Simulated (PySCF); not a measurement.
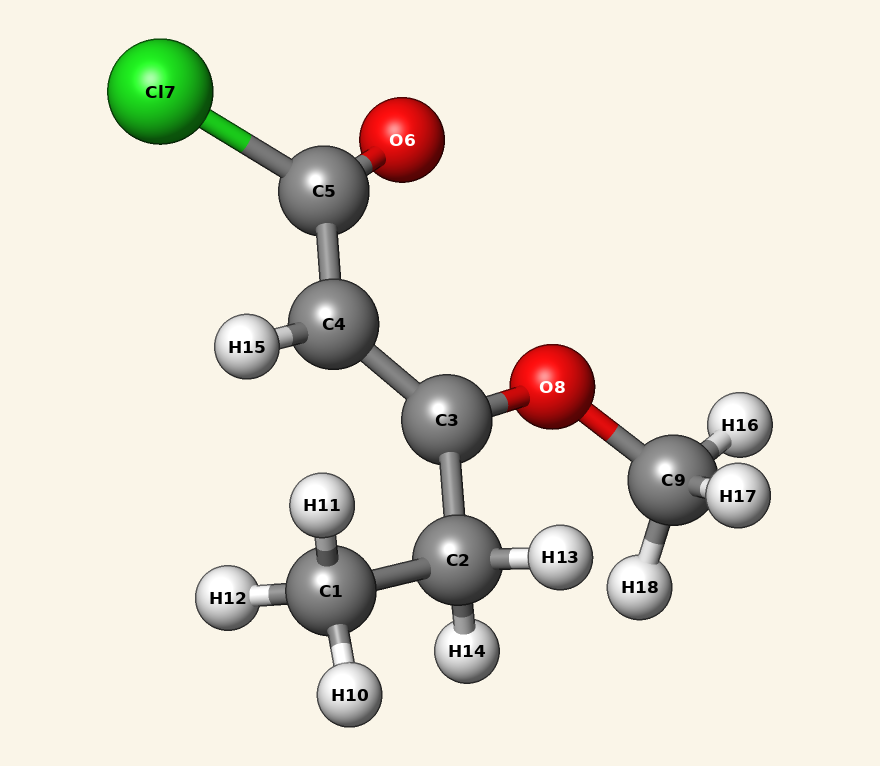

Every bond is drawn as one stick. The computed structure is the end point of a GFN2-xTB optimisation. No frequency run is at hand to confirm it as a minimum. Computed with PBE0/pcSseg-1 (PySCF 2.14.0).

Question: Which bond between heavy atoms has the highest Mayer bond order?

Answer: C5–O6, 2.07, at a length of 1.189 Å.

List the Mayer bond orders of C1–C2, C2–C3, C3–C4, C3–O8, C4–C5, C5–O6, C5–Cl7, O8–C9 (bonds between heavy atoms, one of each equivalent set). Atoms whose distances differ by more than 0.02 Å in this geometry are listed apart.

```json
{"bond": "C1–C2", "Mayer order": "1.09", "length (Å)": "1.522"}
{"bond": "C2–C3", "Mayer order": "1.04", "length (Å)": "1.502"}
{"bond": "C3–C4", "Mayer order": "1.58", "length (Å)": "1.359"}
{"bond": "C3–O8", "Mayer order": "1.14", "length (Å)": "1.335"}
{"bond": "C4–C5", "Mayer order": "1.04", "length (Å)": "1.432"}
{"bond": "C5–O6", "Mayer order": "2.07", "length (Å)": "1.189"}
{"bond": "C5–Cl7", "Mayer order": "0.92", "length (Å)": "1.804"}
{"bond": "O8–C9", "Mayer order": "0.89", "length (Å)": "1.409"}
```

Timing: the PBE0/pcSseg-1 NMR shielding run behind this (18 atoms in its input) took 2.4 min of wall time on one thread (processor not recorded).
